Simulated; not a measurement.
**NaLaMnMoO6: density, localisation and related maps**

The calculation's input:

```
crystal:
  lattice:
    - [5.40523, 0.00142, 0.00146]
    - [0.07459, 5.4046, -0.01175]
    - [0.03041, -0.01433, 8.22075]
  atoms:
    - { symbol: Na, position: [0.50619, 0.50653, 0.24999] }
    - { symbol: Na, position: [0.49381, 0.49347, 0.75001] }
    - { symbol: La, position: [0.01207, 0.01233, 0.25001] }
    - { symbol: La, position: [0.98793, 0.98767, 0.74999] }
    - { symbol: Mn, position: [0.5, 0.0, 0.0], spin: 4.0 }
    - { symbol: Mn, position: [0.0, 0.5, 0.5], spin: 4.0 }
    - { symbol: Mo, position: [0.0, 0.5, 0.0], spin: 1.0 }
    - { symbol: Mo, position: [0.5, 0.0, 0.5], spin: 1.0 }
    - { symbol: O, position: [0.94778, 0.54274, 0.23246] }
    - { symbol: O, position: [0.05222, 0.45726, 0.76754] }
    - { symbol: O, position: [0.28121, 0.28009, 0.0483] }
    - { symbol: O, position: [0.71879, 0.71991, 0.9517] }
    - { symbol: O, position: [0.20507, 0.79908, 0.99952] }
    - { symbol: O, position: [0.79493, 0.20092, 0.00048] }
    - { symbol: O, position: [0.45652, 0.05176, 0.73248] }
    - { symbol: O, position: [0.54348, 0.94824, 0.26752] }
    - { symbol: O, position: [0.20097, 0.79487, 0.49902] }
    - { symbol: O, position: [0.79903, 0.20513, 0.50098] }
    - { symbol: O, position: [0.28007, 0.28119, 0.45169] }
    - { symbol: O, position: [0.71993, 0.71881, 0.54831] }
hamiltonian:
  xc: r2scan
  pseudopotentials: { kind: paw }
magnetization:
  spin_polarized: true
kpoints:
  mp_grid: { grid: [4, 4, 3] }
scf:
  occupations: { method: fermi_dirac, width: 0.05 }
output:
  forces: true
  stress: true
  eigenvalues: true
  write_density: true
  write_potential: true
  elf: true
  volumetric_format: npy
relax:
  f_tol: 0.01
  max_steps: 40
  cell: { stress_tol: 0.05 }
```

Command:

```sh
dft run input.yaml --threads 8 --pin off --max-ram 20480MiB --backend cpu --events-out ev --progress --plain --runs-dir out
```

Below, planes, directions and counts refer to the conventional cell (a = 7.78 Å, b = 7.81 Å, c = 8.00 Å, α = 90.00°, β = 90.08°, γ = 90.00°).

The fields are those of the run's last geometry, not of the input's.

Space group C2/c (the run itself found P-1); a generated structure, not necessarily the stable one; the SCF solution may not be the lowest one; the program warned that another magnetic order may lie lower and a starting moment wasn't kept; spin-polarised.

Level of theory: Kohn-Sham DFT of a periodic cell, r2SCAN, built-in PAW.

In a PAW calculation such maps are meaningful between the atoms, not at the nuclei.

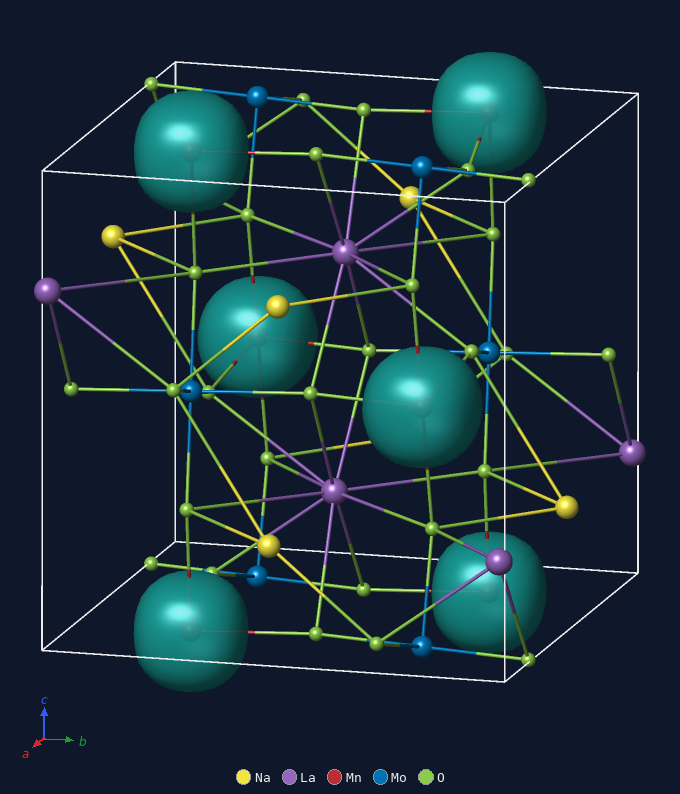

Figure 1. Isosurface of the spin density at +0.15 e/Å³ (teal), seen slightly off an axis. Sticks mark near contacts.

Which atoms carry the moments, and with what signs?

Answer. The largest spin moments sit on Mn: +3.9 μB (×4) in one cell of 40 atoms, with smaller moments on other sites: Mo (up to +0.11 μB): parallel main moments (a ferromagnetic arrangement) in this solution. The cell of the calculation (20 atoms) carries 9.7 μB of net spin moment.

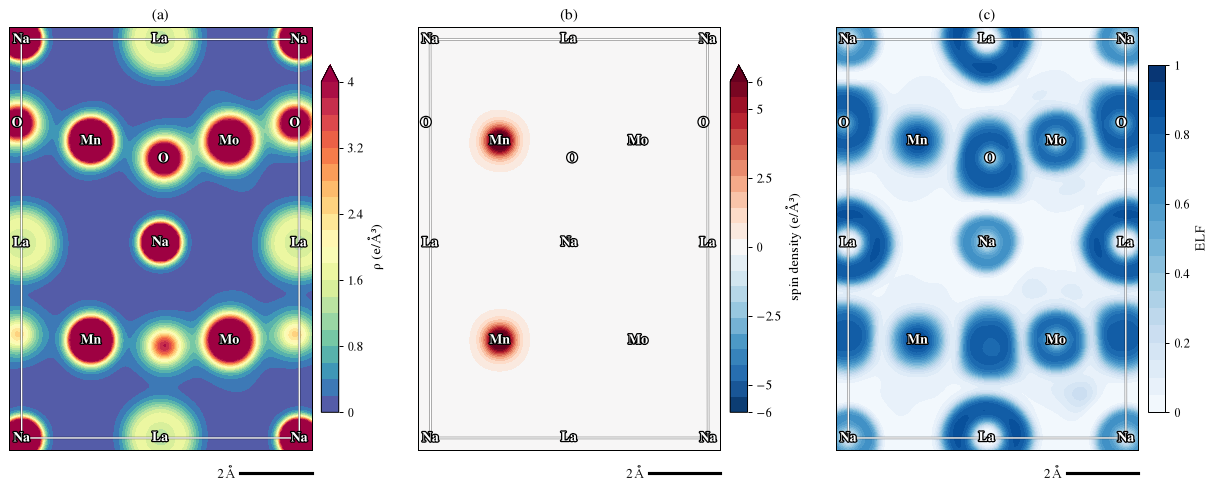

Figure 2. (a) valence charge density (pseudo); (b) magnetisation density (up minus down); (c) electron localisation function on the (011̄) plane of the conventional cell.

Read the bonding off the picture.

Answer. Atoms in the plane: Na, La, Mn, Mo and O.
Atoms just off the plane (O, 0.4 Å away) can leave unmarked features too.
Mo–O (1.91 Å): ρ at the midpoint is about 1.1 e/Å³; the ELF peaks at about 0.80 in the valence shell of O, 0.6 Å from its nucleus, and drops to about 0.25 between the two atoms; no localised pair shows between them.
Na–O (2.36 Å): the density is about 0.16 e/Å³ at the midpoint; the ELF peaks at about 0.85 in the valence shell of O, 0.6 Å from its nucleus, and is about 0.10 at the midpoint (no localised pair shows between them).
Mn–O (2.12 Å): ρ is about 0.45 e/Å³ halfway; the ELF peaks at about 0.85 in the valence shell of O, 0.6 Å from its nucleus, and is about 0.15 at the midpoint: no localised pair shows between them.
Between the atoms the lowest density in this plane is 0.02 e/Å³.
The features right at Na, La, Mn and Mo lie inside the PAW spheres, where the map follows smoothed inner orbitals and isn't to be read closely.

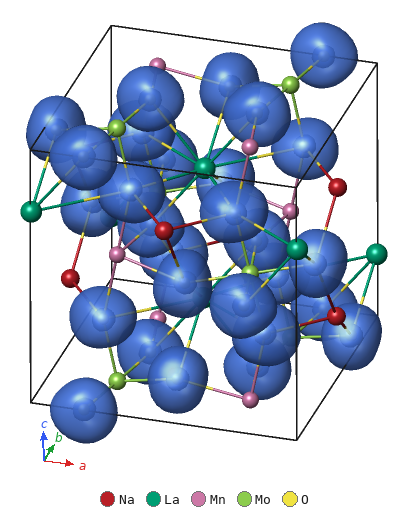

Figure 3. Isosurface of the electron localisation function at 0.65 (blue), seen at an oblique angle. Core shells and regions of very low density are left out. Sticks mark near contacts.

What do the ELF domains correspond to?

Answer. The ELF exceeds this value in 24 regions wrapped around O (the valence shell of each), counted in one cell of 40 atoms. Any copies at cell faces, edges or corners count once. Profiles from the grid: Mn–O (2.04 Å): the ELF peaks at about 0.85 in the valence shell of O, 0.6 Å from its nucleus, and is about 0.15 at the midpoint; no localised pair shows between them.

The r2SCAN cell relaxation behind this (20 atoms in its input) took 11 min on 8 threads of Arm Neoverse V1, with a peak memory of 3.3 GiB. The host was shared, so the time is rough. The program was a development build.
